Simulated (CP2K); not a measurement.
# CH4GeO (SMILES [CH3][Ge][OH]): IPEA1-xTB

What is the energy change on altering one bond length of CH4GeO at IPEA1-xTB? 

Program for the calculation: CP2K 2026.2.

2 further runs of the same task are left out: 1 that didn't finish, 1 set aside as unsound or not needed.

**1. The system as given**

The species is CH4GeO (7 atoms), meant as a singlet with charge 0. SMILES: `[CH3][Ge][OH]`. Geometry: a GFN2-xTB relaxation, a rough one for these elements and not checked as a minimum. This is one conformer, not always the lowest.

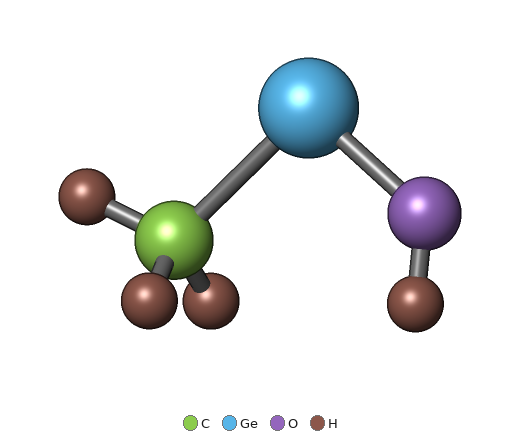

The structure, seen from a chosen angle (carbon green, germanium blue, oxygen purple, hydrogen brown).

**2. Energy and forces at IPEA1-xTB**

Input file gas.inp:

```
&FORCE_EVAL
    METHOD QUICKSTEP
    &DFT
        &QS
            METHOD XTB
            EPS_DEFAULT 1.0E-10
            &XTB
                GFN_TYPE TBLITE
                &TBLITE
                    METHOD IPEA1
                &END TBLITE
                CHECK_ATOMIC_CHARGES F
            &END XTB
        &END QS
        &POISSON
            PERIODIC NONE
            POISSON_SOLVER ANALYTIC
        &END POISSON
        &SCF
            SCF_GUESS ATOMIC
            EPS_SCF 1.0E-07
            MAX_SCF 150
            ADDED_MOS 4
            &DIAGONALIZATION
                ALGORITHM STANDARD
            &END DIAGONALIZATION
            &MIXING
                METHOD DIRECT_P_MIXING
                ALPHA 0.4
            &END MIXING
            &SMEAR ON
                METHOD FERMI_DIRAC
                ELECTRONIC_TEMPERATURE [K] 300
            &END SMEAR
        &END SCF
        &PRINT
            &MOMENTS
                PERIODIC F
                REFERENCE COM
                MAX_MOMENT 1
            &END MOMENTS
            &MO ON
                ENERGIES T
                OCCUPATION_NUMBERS T
                NDIGITS 6
                &EACH
                    QS_SCF 0
                &END EACH
                ADD_LAST NUMERIC
            &END MO
            &HIRSHFELD OFF
            &END HIRSHFELD
        &END PRINT
    &END DFT
    &SUBSYS
        &CELL
            ABC 19 18.5 18
            PERIODIC NONE
        &END CELL
        &COORD
            C     -0.735080     0.429380    -0.324660
            Ge     1.306680     0.420240    -0.596050
            O      1.717760    -0.826270     0.588690
            H     -1.156030    -0.534630    -0.615670
            H     -1.232370     1.198200    -0.912430
            H     -0.983200     0.597210     0.724450
            H      1.082230    -1.284130     1.135660
        &END COORD
        &TOPOLOGY
            &CENTER_COORDINATES
            &END CENTER_COORDINATES
        &END TOPOLOGY
    &END SUBSYS
    &PRINT
        &FORCES ON
        &END FORCES
    &END PRINT
&END FORCE_EVAL

&GLOBAL
    PROJECT_NAME gas
    RUN_TYPE ENERGY_FORCE
    PRINT_LEVEL MEDIUM
&END GLOBAL
```

On the command line:

```
$ OMP_NUM_THREADS=1 cp2k.psmp gas.inp > gas.out
```

The program printed:

```text
CP2K| version string:                                       CP2K version 2026.2
[...]
 GLOBAL| Method name                                                        CP2K
[...]
 GLOBAL| Run type                                                   ENERGY_FORCE
[...]
                             - Atoms:                                          7
[...]
                             - Spherical basis functions:                     27
[...]
 Number of electrons:                                                         18
[...]
  *** SCF run converged in    17 steps ***
[...]
  Fermi energy:                                                -0.32775199051274
[...]
 TB_DIPOLE| Moment [Debye]         -1.78662794      -0.05547226       0.28797072
 TB_DIPOLE| Derivative [a.u.]       0.00000000       0.00000000       0.00000000
[...]
 ENERGY| Total FORCE_EVAL ( QS ) energy [hartree]            -11.554027401727677
 FORCES| Atomic forces [hartree/bohr]
 FORCES|   Atom     x               y               z               |f|
 FORCES|      1  2.71033285E-02  7.01093290E-03 -9.84384826E-03   2.96756625E-02
 FORCES|      2 -1.36098708E-02 -1.28554490E-02  1.43013271E-02   2.35588436E-02
 FORCES|      3  5.81020157E-03  1.38549072E-02 -1.45500074E-02   2.09145789E-02
 FORCES|      4 -4.08675455E-03 -8.98499146E-03 -2.14184316E-03   1.01004518E-02
 FORCES|      5 -8.54718386E-03  6.33417526E-03 -4.31001238E-03   1.14783420E-02
 FORCES|      6 -2.45918418E-03  7.88754415E-04  9.74980404E-03   1.00860497E-02
 FORCES|      7 -4.21053661E-03 -6.14832929E-03  6.79458011E-03   1.00844876E-02
 FORCES| Sum     1.73472348E-17 -1.47451495E-17  1.32706346E-16
 FORCES| Total atomic force                                       1.34645164E-16
[...]
```

It took 0.44 s on 1 thread of Arm Neoverse N1, shared host; peak memory 0.14 GiB.

**3. The distorted shape, same level**

Input file calc.inp:

```
&GLOBAL
 PROJECT_NAME calc
 RUN_TYPE ENERGY_FORCE
 PRINT_LEVEL MEDIUM
&END GLOBAL

&FORCE_EVAL
 METHOD QUICKSTEP
 &DFT
  &QS
   METHOD XTB
   EPS_DEFAULT 1.0E-10
   &XTB
    GFN_TYPE TBLITE
    &TBLITE
     METHOD IPEA1
    &END TBLITE
    CHECK_ATOMIC_CHARGES F
   &END XTB
  &END QS
  &POISSON
   PERIODIC NONE
   POISSON_SOLVER ANALYTIC
  &END POISSON
  &SCF
   SCF_GUESS ATOMIC
   EPS_SCF 1.0E-07
   MAX_SCF 150
   ADDED_MOS 4
   &DIAGONALIZATION
    ALGORITHM STANDARD
   &END DIAGONALIZATION
   &MIXING
    METHOD DIRECT_P_MIXING
    ALPHA 0.4
   &END MIXING
   &SMEAR ON
    METHOD FERMI_DIRAC
    ELECTRONIC_TEMPERATURE [K] 300
   &END SMEAR
  &END SCF
  &PRINT
   &MOMENTS
    PERIODIC F
    REFERENCE COM
    MAX_MOMENT 1
   &END MOMENTS
   &MO ON
    ENERGIES T
    OCCUPATION_NUMBERS T
    NDIGITS 6
    &EACH
     QS_SCF 0
    &END EACH
    ADD_LAST NUMERIC
   &END MO
   &HIRSHFELD OFF
   &END HIRSHFELD
  &END PRINT
 &END DFT
 &SUBSYS
  &CELL
   ABC 19 18.5 18.3
   PERIODIC NONE
  &END CELL
  &COORD
   C     -0.586199     0.328676    -0.954165
   Ge     1.455561     0.319536    -1.225555
   O      1.866641    -0.926974    -0.040815
   H     -1.007149    -0.635334    -1.245175
   H     -1.083489     1.097496    -1.541935
   H     -0.983200     0.597210     0.724450
   H      1.231111    -1.384834     0.506155
  &END COORD
  &TOPOLOGY
   &CENTER_COORDINATES
   &END CENTER_COORDINATES
  &END TOPOLOGY
 &END SUBSYS
 &PRINT
  &FORCES ON
  &END FORCES
 &END PRINT
&END FORCE_EVAL
```

On the command line:

```
$ OMP_NUM_THREADS=1 cp2k.psmp -i calc.inp > calc.out 2>&1
```

The program printed:

```text
CP2K| version string:                                       CP2K version 2026.2
[...]
 GLOBAL| Method name                                                        CP2K
[...]
 GLOBAL| Run type                                                   ENERGY_FORCE
[...]
                             - Atoms:                                          7
[...]
                             - Spherical basis functions:                     27
[...]
 Number of electrons:                                                         18
[...]
  *** SCF run converged in    18 steps ***
[...]
  Fermi energy:                                                -0.33758337967346
[...]
 TB_DIPOLE| Moment [Debye]         -1.87726778       0.05415687       0.17521665
 TB_DIPOLE| Derivative [a.u.]       0.00000000       0.00000000       0.00000000
[...]
 ENERGY| Total FORCE_EVAL ( QS ) energy [hartree]            -11.448359005452136
 FORCES| Atomic forces [hartree/bohr]
 FORCES|   Atom     x               y               z               |f|
 FORCES|      1  2.22432539E-02  1.87607268E-02  5.50301191E-02   6.22498291E-02
 FORCES|      2 -2.74330059E-02 -1.61838345E-02  2.64233669E-02   4.13845458E-02
 FORCES|      3  7.33366264E-03  1.49762919E-02 -1.82397769E-02   2.47135871E-02
 FORCES|      4 -6.50268110E-03 -4.18437496E-03  9.66964124E-03   1.23812688E-02
 FORCES|      5 -1.07025705E-02  5.77933702E-03  9.19807742E-03   1.52496026E-02
 FORCES|      6  1.90380127E-02 -1.50063446E-02 -8.90017470E-02   9.22439552E-02
 FORCES|      7 -3.97667184E-03 -4.14180175E-03  6.92031920E-03   8.99217762E-03
 FORCES| Sum     9.80118764E-17 -3.64291930E-17 -1.83880688E-16
 FORCES| Total atomic force                                       2.11531373E-16
[...]
```

Run time: 0.45 s. Hardware: 1 thread of Arm Neoverse N1, shared host; peak memory 0.14 GiB.

**4. Summary of results**

At IPEA1-xTB:

| quantity | value |
| --- | --- |
| first shape: total energy | -11.55403 Eh |
| first shape: dipole moment (from atomic charges alone) | 1.81 D |
| first shape: HOMO energy | -11.45 eV |
| first shape: LUMO energy | -8.02 eV |
| first shape: HOMO–LUMO gap | 3.42 eV |
| first shape: largest force on an atom | 1.526 eV/Å |
| distorted shape: total energy | -11.44836 Eh |
| distorted shape: dipole moment (from atomic charges alone) | 1.89 D |
| distorted shape: HOMO energy | -11.50 eV |
| distorted shape: LUMO energy | -8.29 eV |
| distorted shape: HOMO–LUMO gap | 3.21 eV |
| distorted shape: largest force on an atom | 4.743 eV/Å |
| energy change with the C1–H6 bond stretched from 1.091 to 1.746 Å | 2.875 eV |

In words: One bond (distorted shape) is far stretched, which a spin-restricted single reference describes badly. With the C1–H6 bond stretched from 1.091 to 1.746 Å the energy rises by 2.88 eV (66 kcal/mol). The first shape isn't relaxed at this level, so the change isn't measured from a minimum. A restricted reference can't describe the breaking bond well at this length. The largest force (first shape) is 1.53 eV/Å: the shape isn't a stationary point for this species at this level. The dipole (first shape) comes from point charges on the atoms alone, without atomic dipoles, so it is partial. The dipole (distorted shape) comes from point charges on the atoms alone, without atomic dipoles, so it is partial.
